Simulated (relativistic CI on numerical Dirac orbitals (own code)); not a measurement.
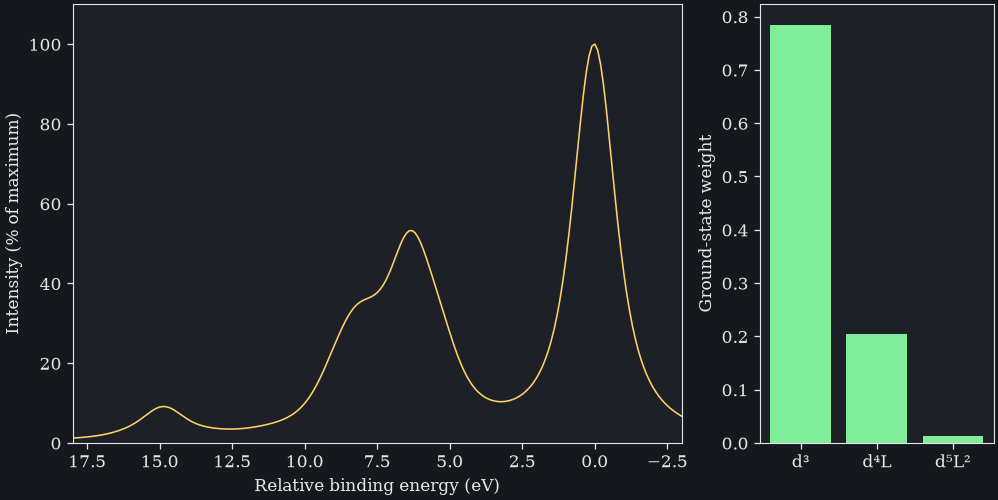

3s photoemission of nominal V²⁺ (d³) with Δ = 8.9, U_dd = 5.4, U_pd = 6.8, 10Dq = 0.4 (ligand 0.1), V(eg) = 2.3, V(t2g) = −1.24 eV, final-state hopping scaled by 0.9. Charge-transfer multiplet model of a cubic metal–ligand cluster, up to 2 ligand holes (L), atomic integrals computed for Dirac–Coulomb–Breit ions and scaled by 0.8, 300 K, Voigt broadening (Lorentzian 1.4 eV, Gaussian 0.8 eV). Energies are counted from the highest peak in the lower part of the range.

> What does the figure show?

The main maxima lie at 0.0 eV (100), 6.3 eV (53) and 14.9 eV (9), heights in % of the largest. The ground state is 78 % d³, 20 % d⁴L and 1 % d⁵L², with 3.23 d electrons and S = 1.50.

Known limits: exchange splitting of an s hole is too large without intra-shell correlation.
